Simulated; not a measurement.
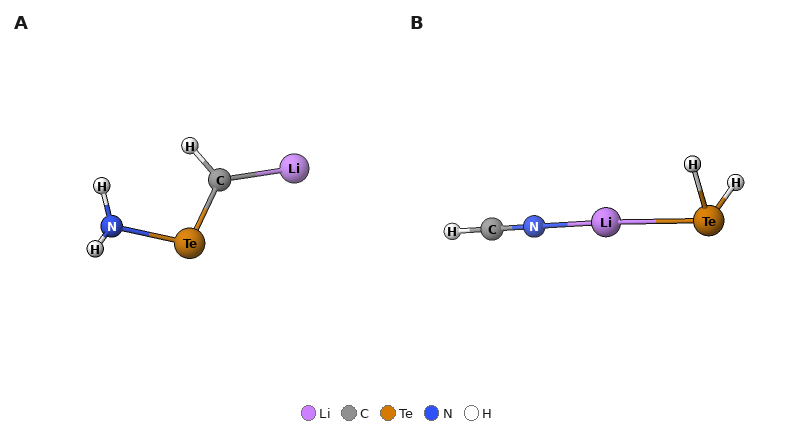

2 stationary structures of one formula. State: charge +1, singlet. Geometries: PBE0-D4/def2-TZVP. Electronic energies: RHF-CCSD(T) (frozen core)/def2-TZVPP, without zero-point energy. No frequency run is at hand to confirm each as a minimum. Each is one conformer, not always the lowest.

Rank them by energy, lowest first.

Answer. B is lowest; A lies 2.205 eV above it (C1).

Give E(B) − E(A) in eV at these levels too: B3LYP-D4/def2-TZVPP; ωB97M-V/def2-TZVPP; PBE-D4/def2-TZVPP; RHF-CCSD(T) (frozen core)/def2-TZVPP; r2SCAN-D4/def2-TZVPP; PBE0-D4/def2-TZVP; PBE0-D4/def2-TZVPP.

```
                               level  E(B) − E(A) (eV)
                 B3LYP-D4/def2-TZVPP            −2.134
                  ωB97M-V/def2-TZVPP            −2.253
                   PBE-D4/def2-TZVPP            −1.766
RHF-CCSD(T) (frozen core)/def2-TZVPP            −2.205
                r2SCAN-D4/def2-TZVPP            −1.878
                   PBE0-D4/def2-TZVP            −1.973
                  PBE0-D4/def2-TZVPP            −1.956
```

Timing: 14 timed runs behind this (inputs of 7 atoms) took 1.5 to 60 s of wall time each (median 3.3 s), on 2 threads of Arm Neoverse V2. Of these: PBE-D4/def2-TZVPP (2 runs), 1.5 to 1.8 s each; CCSD(T)/def2-TZVPP (2 runs), 50 to 60 s each. Each time covers all that its run computed. The hosts were shared, and the program was a development build.
